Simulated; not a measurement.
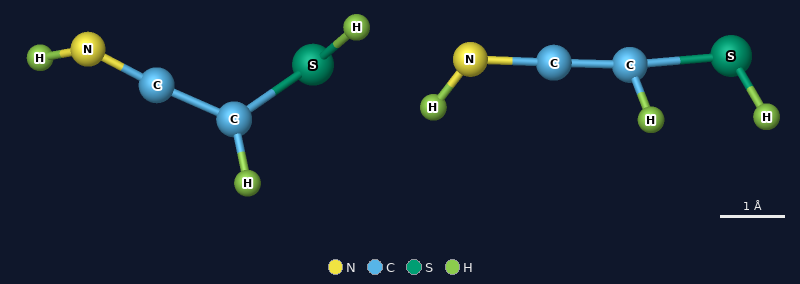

Two geometries of C$_{2}$H$_{3}$NS, drawn at one scale. One is the start of a relaxation, the other its converged end. A ball-and-stick model, seen at a tilt.

Theory: RKS PBE-D4/def2-SVP. Settings: force threshold 0.03 eV/Å; at most 250 steps.

Q: Which one is relaxed?

A: The left one is the relaxed one. Over 17 accepted moves (20 points after the start) the energy falls by 58.3 kcal/mol. The largest force component goes from 11 to 0.015 eV/Å. The line search rejected the trial steps at points 6, 13, 16 of the run, counted from 0. The atom that moves furthest after the best rigid fit is an H atom (1.41 Å). By element the largest moves are H 1.41 Å, C 0.88 Å, S 0.40 Å, N 0.33 Å. Near-neighbour distances that change, for instance: H–S 1.897 → 2.528 Å, C–C 1.212 → 1.331 Å, C–S 1.667 → 1.782 Å, C–N 1.328 → 1.231 Å. Among the angles between lasting bonds that change: C–C–S 171.3° → 119.1°, S–C–H 85.1° → 120.6°, C–C–H 103.5° → 120.2°. Cost: 20 s on 2 threads of Arm Neoverse V2 (shared host).
